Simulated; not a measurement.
# A Ga vacancy in zincblende GaP, 63 atoms, charge −3

Wanted: path and barrier of the jump (PBEsol and HSE06).

All numbers are computed with an electronic-structure code (PAW, plane waves).

### 1 The starting cell

63 atoms (31 Ga, 32 P); a = 10.877 Å, b = 10.877 Å, c = 10.877 Å, α = 90.00°, β = 90.00°, γ = 90.00°. All atoms were shaken off their sites by about 0.02 Å along each axis; atoms next to an added one may be pushed further to make room. Defect site 1: (0.500, 0.500, 0.500).

The runs, in order: (2) PBEsol relaxation at the single k point (¼, ¼, ¼), on 1 × NVIDIA GB200 with 8 threads of Arm Neoverse-V2; (3) HSE06 single point at the single k point (¼, ¼, ¼), on 1 × NVIDIA GB200 with 8 threads of Arm Neoverse-V2; (4) PBEsol band at the single k point (¼, ¼, ¼), on 1 × NVIDIA GB200 with 8 threads of Arm Neoverse-V2; (5) HSE06 single point at the single k point (¼, ¼, ¼), on 1 × NVIDIA GB200 with 8 threads of Arm Neoverse-V2.

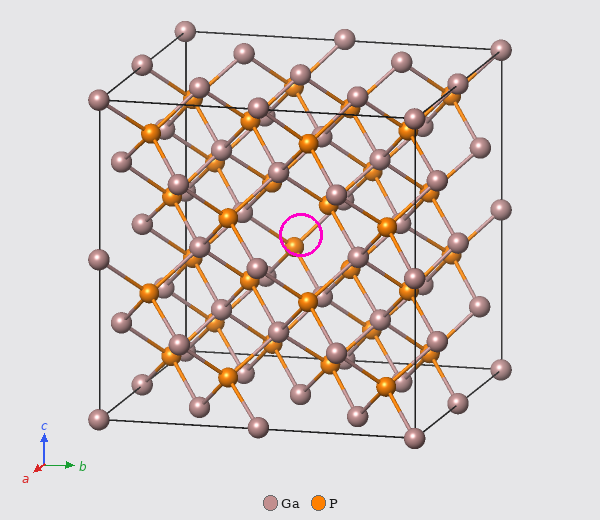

The starting cell, seen slightly off an axis (gallium pink, phosphorus orange). Rings mark the defect. Atoms on faces are repeated.

### 2 Relaxing the atoms with PBEsol

File in.yaml:

```yaml
crystal:
  lattice:
    - [10.876976, 0.000000, 0.000000]
    - [0.000000, 10.876976, 0.000000]
    - [0.000000, 0.000000, 10.876976]
  atoms:
    - { symbol: Ga, position: [0.001904, 0.998274, 0.999538] }
    - { symbol: Ga, position: [0.999402, 0.997576, 0.499528] }
    - { symbol: Ga, position: [0.998871, 0.502383, 0.003514] }
    - { symbol: Ga, position: [0.000413, 0.499193, 0.502038] }
    - { symbol: Ga, position: [0.499949, 0.998126, 0.000913] }
    - { symbol: Ga, position: [0.498633, 0.998187, 0.502943] }
    - { symbol: Ga, position: [0.500478, 0.499581, 0.000265] }
    - { symbol: Ga, position: [0.249388, 0.252271, 0.997931] }
    - { symbol: Ga, position: [0.249163, 0.246928, 0.500973] }
    - { symbol: Ga, position: [0.251211, 0.751738, 0.000998] }
    - { symbol: Ga, position: [0.251748, 0.748405, 0.497013] }
    - { symbol: Ga, position: [0.753252, 0.248840, 0.999479] }
    - { symbol: Ga, position: [0.751336, 0.249366, 0.500044] }
    - { symbol: Ga, position: [0.750863, 0.749029, 0.999693] }
    - { symbol: Ga, position: [0.751450, 0.751137, 0.498038] }
    - { symbol: Ga, position: [0.249465, 0.998073, 0.250146] }
    - { symbol: Ga, position: [0.251105, 0.000848, 0.747534] }
    - { symbol: Ga, position: [0.249778, 0.499817, 0.252420] }
    - { symbol: Ga, position: [0.249591, 0.498178, 0.752821] }
    - { symbol: Ga, position: [0.748376, 0.000484, 0.248400] }
    - { symbol: Ga, position: [0.751559, 0.001275, 0.752330] }
    - { symbol: Ga, position: [0.749926, 0.498407, 0.248915] }
    - { symbol: Ga, position: [0.750077, 0.498492, 0.748591] }
    - { symbol: Ga, position: [0.998334, 0.252059, 0.248092] }
    - { symbol: Ga, position: [0.000969, 0.249770, 0.749913] }
    - { symbol: Ga, position: [0.998485, 0.749911, 0.250910] }
    - { symbol: Ga, position: [0.002055, 0.750643, 0.746929] }
    - { symbol: Ga, position: [0.504462, 0.250521, 0.251946] }
    - { symbol: Ga, position: [0.495749, 0.248215, 0.748740] }
    - { symbol: Ga, position: [0.498097, 0.751520, 0.247925] }
    - { symbol: Ga, position: [0.499619, 0.751128, 0.749573] }
    - { symbol: P, position: [0.128698, 0.126362, 0.123930] }
    - { symbol: P, position: [0.122867, 0.125485, 0.623421] }
    - { symbol: P, position: [0.124382, 0.622579, 0.129505] }
    - { symbol: P, position: [0.124007, 0.625275, 0.625067] }
    - { symbol: P, position: [0.624428, 0.124330, 0.125204] }
    - { symbol: P, position: [0.624375, 0.126620, 0.623840] }
    - { symbol: P, position: [0.624337, 0.627703, 0.128192] }
    - { symbol: P, position: [0.625881, 0.623076, 0.627424] }
    - { symbol: P, position: [0.372171, 0.375676, 0.123767] }
    - { symbol: P, position: [0.371306, 0.374111, 0.627859] }
    - { symbol: P, position: [0.376632, 0.875233, 0.124653] }
    - { symbol: P, position: [0.374891, 0.873944, 0.626816] }
    - { symbol: P, position: [0.875527, 0.373024, 0.126431] }
    - { symbol: P, position: [0.871906, 0.372330, 0.624315] }
    - { symbol: P, position: [0.873781, 0.872899, 0.126368] }
    - { symbol: P, position: [0.873757, 0.876152, 0.626025] }
    - { symbol: P, position: [0.374617, 0.123766, 0.378171] }
    - { symbol: P, position: [0.377376, 0.124951, 0.875782] }
    - { symbol: P, position: [0.379061, 0.624400, 0.373768] }
    - { symbol: P, position: [0.374188, 0.622947, 0.875832] }
    - { symbol: P, position: [0.875776, 0.123218, 0.375266] }
    - { symbol: P, position: [0.871427, 0.127607, 0.874195] }
    - { symbol: P, position: [0.876372, 0.626365, 0.377566] }
    - { symbol: P, position: [0.875713, 0.627826, 0.872965] }
    - { symbol: P, position: [0.125205, 0.376793, 0.373930] }
    - { symbol: P, position: [0.125144, 0.375784, 0.874268] }
    - { symbol: P, position: [0.124651, 0.875252, 0.379432] }
    - { symbol: P, position: [0.124532, 0.873807, 0.876323] }
    - { symbol: P, position: [0.625431, 0.372890, 0.376786] }
    - { symbol: P, position: [0.625978, 0.375158, 0.876101] }
    - { symbol: P, position: [0.621374, 0.875811, 0.372656] }
    - { symbol: P, position: [0.620697, 0.873749, 0.873884] }
  symmetry: { detect: false }
kpoints:
  mp_grid: { grid: [1, 1, 1], shift: [0.25, 0.25, 0.25] }
hamiltonian:
  xc: pbesol
total_charge: -3
scf:
  occupations: { method: fermi_dirac, width: 0.01 }
relax:
  f_tol: 0.03
  max_steps: 80
  escape_saddle: false
  adjacent_minimum: "off"
output:
  forces: true
  eigenvalues: true
  populations: true
  charged_corrections: { epsilon: 11.1 }
```

On the command line:

```sh
$ dft run in.yaml --threads 8 --pin off --max-ram 118750MiB --runs-dir r --events-out ev --progress --plain --backend cuda --devices 0, --max-vram 170GiB
```

From the report of the run (the log itself wasn't saved):

```tsv
item	value
plane waves	25269
k points	1
bands	346
electrons	566
SCF iterations of the last step	6
free energy (eV)	-139721.3767
E at zero smearing (eV)	-139721.3767
Fermi energy (eV)	7.809
largest force (eV/Å)	0.026 on atom 39
monopole term (eV)	1.523
```

Wall time 3.5 s (1 × NVIDIA GB200 with 8 threads of Arm Neoverse-V2, shared host); peak host memory 1.9 GiB.

Recorded steps of the relaxation:

```tsv
accepted step	energy change (eV)	largest force component (eV/Å)	SCF cycles
1	0.000	0.882	8
2	-1.057	0.328	6
3	-1.246	0.054	6
4	-1.250	0.022	6
```

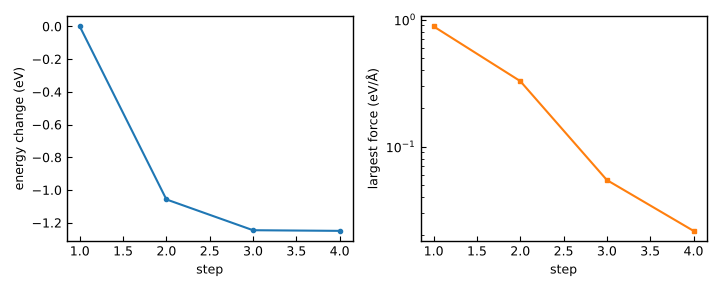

Energy and largest force component along the relaxation.

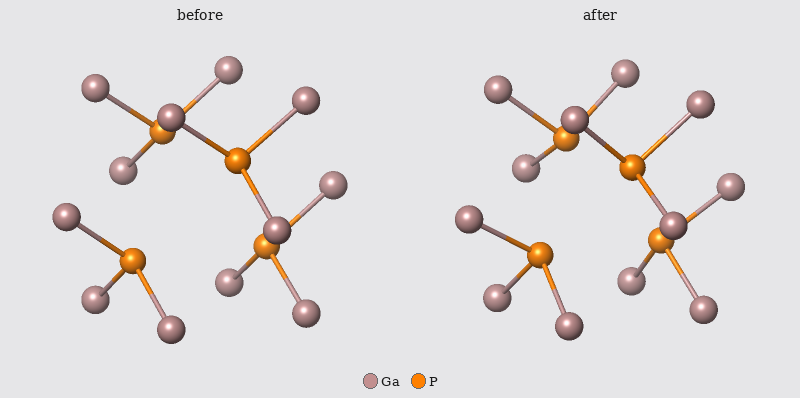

The atoms within about 4 Å of the defect, before and after.

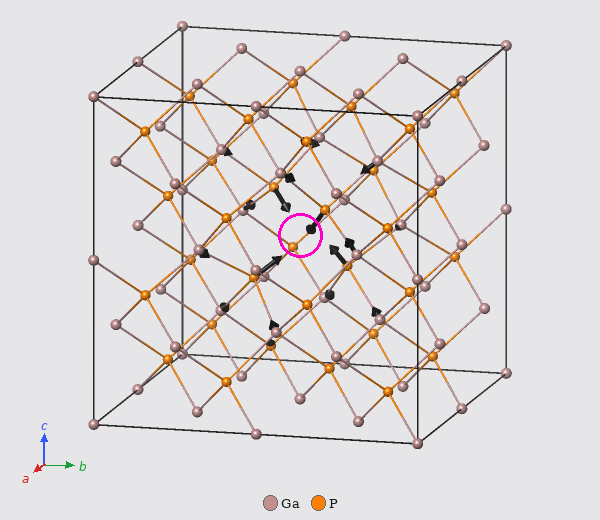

The relaxed cell; black arrows show the larger shifts of the atoms, drawn 5 times longer.

The shell about the vacant site (Å):

```tsv
atom	before (Å)	after (Å)	own shift (Å)
P39	2.364	2.003	0.362
P50	2.334	2.117	0.223
P60	2.360	2.117	0.247
P41	2.402	2.126	0.279
Ga15	3.866	3.709	0.181
Ga23	3.835	3.711	0.149
Ga31	3.851	3.714	0.156
Ga18	3.829	3.728	0.140
```

Top filled level 7.033 eV, lowest empty level 8.579 eV: 1.55 eV apart at the single k point (¼, ¼, ¼). This point lies off Γ, so the spacing can exceed the gap by much.

### 3 HSE06 on the final geometry

File in.yaml:

```yaml
crystal:
  lattice:
    - [10.876976, 0.000000, 0.000000]
    - [0.000000, 10.876976, 0.000000]
    - [0.000000, 0.000000, 10.876976]
  atoms:
    - { symbol: Ga, position: [0.000328, 0.999823, 0.000726] }
    - { symbol: Ga, position: [0.999497, 0.999258, 0.501237] }
    - { symbol: Ga, position: [0.999497, 0.501026, 0.000202] }
    - { symbol: Ga, position: [0.999987, 0.499880, 0.500509] }
    - { symbol: Ga, position: [0.500748, 0.999391, 0.999997] }
    - { symbol: Ga, position: [0.500013, 0.999556, 0.500461] }
    - { symbol: Ga, position: [0.499960, 0.499839, 0.000406] }
    - { symbol: Ga, position: [0.252089, 0.251835, 0.001991] }
    - { symbol: Ga, position: [0.257452, 0.257140, 0.509156] }
    - { symbol: Ga, position: [0.250852, 0.749103, 0.999965] }
    - { symbol: Ga, position: [0.255191, 0.744676, 0.493512] }
    - { symbol: Ga, position: [0.749388, 0.250724, 0.999817] }
    - { symbol: Ga, position: [0.745228, 0.254806, 0.493606] }
    - { symbol: Ga, position: [0.748658, 0.748229, 0.999256] }
    - { symbol: Ga, position: [0.741190, 0.740934, 0.506284] }
    - { symbol: Ga, position: [0.251830, 0.001786, 0.252525] }
    - { symbol: Ga, position: [0.250866, 0.999623, 0.749684] }
    - { symbol: Ga, position: [0.257431, 0.508512, 0.257991] }
    - { symbol: Ga, position: [0.255000, 0.493098, 0.745708] }
    - { symbol: Ga, position: [0.749067, 0.999653, 0.251214] }
    - { symbol: Ga, position: [0.748416, 0.999162, 0.748967] }
    - { symbol: Ga, position: [0.744583, 0.493257, 0.255670] }
    - { symbol: Ga, position: [0.740934, 0.505771, 0.741531] }
    - { symbol: Ga, position: [0.001469, 0.252107, 0.252209] }
    - { symbol: Ga, position: [0.999732, 0.250838, 0.749656] }
    - { symbol: Ga, position: [0.999490, 0.749143, 0.251280] }
    - { symbol: Ga, position: [0.999061, 0.748380, 0.748612] }
    - { symbol: Ga, position: [0.508912, 0.257349, 0.257896] }
    - { symbol: Ga, position: [0.493342, 0.255019, 0.745149] }
    - { symbol: Ga, position: [0.493234, 0.745011, 0.255217] }
    - { symbol: Ga, position: [0.506091, 0.741189, 0.741586] }
    - { symbol: P, position: [0.125460, 0.125513, 0.125904] }
    - { symbol: P, position: [0.125468, 0.125376, 0.624678] }
    - { symbol: P, position: [0.125622, 0.624278, 0.126042] }
    - { symbol: P, position: [0.126890, 0.624368, 0.624899] }
    - { symbol: P, position: [0.624280, 0.125513, 0.125804] }
    - { symbol: P, position: [0.624555, 0.126636, 0.624803] }
    - { symbol: P, position: [0.624517, 0.624453, 0.127060] }
    - { symbol: P, position: [0.606143, 0.606225, 0.606550] }
    - { symbol: P, position: [0.376300, 0.376078, 0.129007] }
    - { symbol: P, position: [0.388608, 0.388812, 0.615836] }
    - { symbol: P, position: [0.374983, 0.875311, 0.125552] }
    - { symbol: P, position: [0.374720, 0.872789, 0.624853] }
    - { symbol: P, position: [0.874959, 0.375361, 0.125576] }
    - { symbol: P, position: [0.872960, 0.374705, 0.624865] }
    - { symbol: P, position: [0.874102, 0.874079, 0.124770] }
    - { symbol: P, position: [0.872217, 0.872334, 0.623073] }
    - { symbol: P, position: [0.376401, 0.128341, 0.376701] }
    - { symbol: P, position: [0.375337, 0.125068, 0.875530] }
    - { symbol: P, position: [0.389093, 0.615305, 0.389150] }
    - { symbol: P, position: [0.374907, 0.624339, 0.873411] }
    - { symbol: P, position: [0.875387, 0.124962, 0.375473] }
    - { symbol: P, position: [0.874453, 0.124135, 0.874668] }
    - { symbol: P, position: [0.873014, 0.624186, 0.375240] }
    - { symbol: P, position: [0.872467, 0.622453, 0.872608] }
    - { symbol: P, position: [0.128475, 0.376037, 0.376697] }
    - { symbol: P, position: [0.125001, 0.375175, 0.875916] }
    - { symbol: P, position: [0.125157, 0.875057, 0.375671] }
    - { symbol: P, position: [0.124349, 0.874032, 0.874517] }
    - { symbol: P, position: [0.615306, 0.388689, 0.389539] }
    - { symbol: P, position: [0.624367, 0.374650, 0.873377] }
    - { symbol: P, position: [0.624439, 0.872805, 0.375155] }
    - { symbol: P, position: [0.622725, 0.872316, 0.872888] }
  symmetry: { detect: false }
kpoints:
  mp_grid: { grid: [1, 1, 1], shift: [0.25, 0.25, 0.25] }
hamiltonian:
  xc: hse06
total_charge: -3
scf:
  occupations: { method: fermi_dirac, width: 0.01 }
output:
  forces: true
  eigenvalues: true
  populations: true
  charged_corrections: { epsilon: 11.1 }
  eigenstates: { kpoints: [[0.25, 0.25, 0.25]], e_range: [-6.0, 6.0], localisation: true }
```

On the command line:

```sh
$ dft run in.yaml --threads 8 --pin off --max-ram 118750MiB --runs-dir r --events-out ev --progress --plain --backend cuda --devices 0, --max-vram 170GiB
```

Only the run's report was kept, not its log:

```tsv
item	value
plane waves	25269
k points	1
bands	346
electrons	566
SCF iterations	23
outer exchange loops	2
free energy (eV)	-141490.3244
E at zero smearing (eV)	-141490.3244
Fermi energy (eV)	7.902
largest force (eV/Å)	0.281 on atom 39
monopole term (eV)	1.523
```

Run time: 20 s. Hardware: 1 × NVIDIA GB200 with 8 threads of Arm Neoverse-V2, shared host; peak host memory 4.1 GiB.

At the single k point (¼, ¼, ¼) the filled levels end at 6.721 eV and the empty ones begin at 9.085 eV, a spacing of 2.36 eV. This point lies off Γ, so the spacing can exceed the gap by much.

Frontier states and how far they spread:

```tsv
level (eV)	spin	filling	atoms sharing it	main element	its share	largest atom
-0.47	both	2.00	7.1	P	0.71	P39 (0.35)
0.00	both	2.00	11.3	P	0.77	P60 (0.22)
0.00	both	2.00	11.2	P	0.77	P41 (0.25)
2.36	both	0.00	60.8	Ga	0.53	–
2.36	both	0.00	60.8	Ga	0.53	–
2.39	both	0.00	49.5	Ga	0.53	–
2.56	both	0.00	48.9	Ga	0.51	–
2.86	both	0.00	62.2	Ga	0.51	–
```

The largest force by HSE06 is 0.28 eV/Å, on P39: the geometry is not this level's minimum.

(Continued in part 2 of 2.)
